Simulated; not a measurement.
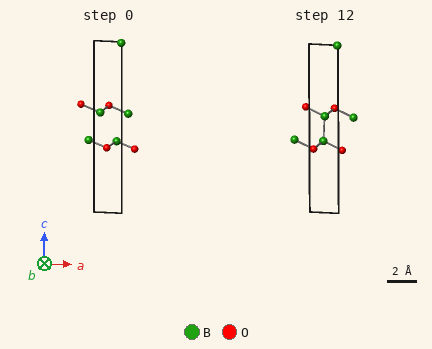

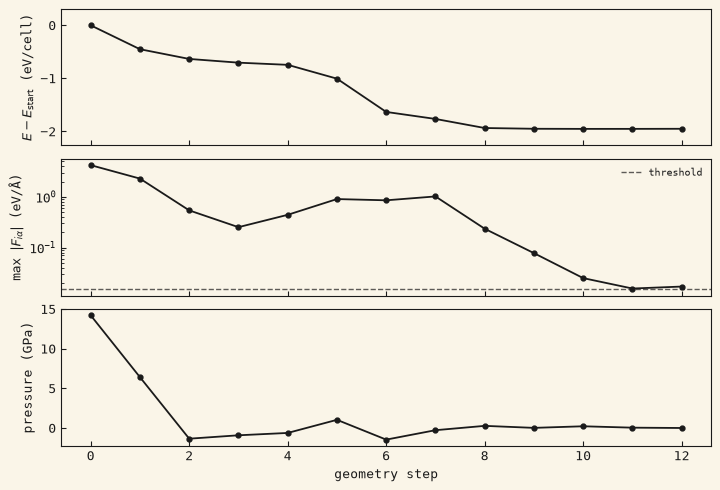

First and last geometry of a relaxation of crystalline B$_{3}$O$_{2}$ (built on the tetradymite_166 type) (coarse preliminary run), with the history of the run. The picture is a ball-and-stick view of the cell of the calculation, reduced to other axes, seen along the b axis. Lengths and directions refer to the drawn axes.

Method: DFT PBE, scalar-relativistic, plane waves, PAW. Set-up: plane-wave cutoff 420 eV; k-point mesh 12 × 12 × 12; occupations gaussian; smearing width 0.1 eV; no spin polarisation; cell and atoms relaxed; force threshold 0.015 eV/Å; at most 120 steps.

Read the history and describe the run.

The run was cut off at its time limit before the relaxation converged, so the last structure is only a point on the way. After 12 geometry steps the energy has fallen by 1.949 eV per cell of the calculation. Largest force component: 4.2 eV/Å at the start, 0.017 eV/Å at the end. The pressure goes from 14.22 to 0.01 GPa. The atom that moves furthest relative to the cell is an O atom (0.70 Å along [3 1 0]). By element the largest moves are O 0.70 Å, B 0.68 Å. The drawn cell changes as follows: a 2.277 → 2.366 Å (+3.9 %), b 2.313 → 2.381 Å (+2.9 %), c 12.198 → 11.965 Å (−1.9 %), β 90.2° → 90.6°, γ 119.2° → 120.1°; the volume changes by +4.0 %. Near-neighbour distances that change, for instance: B–B 2.351 → 1.769 Å, B–O 1.321 → 1.495 Å, B–O 1.364 → 1.495 Å, B–O 1.400 → 1.491 Å. New bonds form: B–B (2.35 → 1.77 Å). Bond angles that change, for instance: O–B–O 113.6° → 104.8°, B–O–B 113.6° → 104.8°, B–O–B 111.2° → 105.5°. The space group stays P1 (No. 1). Cost: 11 min on 1 thread of Intel(R) Xeon(R) 6975P-C (Granite Rapids), with other jobs on the host, peak memory 1.1 GiB.

```
step  E − E(0), meV/atom  largest force component, eV/Å  pressure, GPa  volume, Å³/atom
   0                0.00                         4.2071          14.22           11.173
   1              -90.03                         2.2852           6.42           11.303
   2             -126.64                         0.5408          -1.34           11.531
   3             -140.69                         0.2526          -0.91           11.400
   4             -148.86                         0.4424          -0.62           11.383
   5             -200.99                         0.9038           1.04           11.456
   6             -326.32                         0.8541          -1.46           11.532
   7             -352.73                         1.0183          -0.27           11.387
   8             -386.90                         0.2352           0.28           11.233
   9             -389.75                         0.0778           0.02           11.310
  10             -390.19                         0.0251           0.23           11.336
  11             -390.15                         0.0156           0.05           11.442
  12             -389.80                         0.0171           0.01           11.615
```
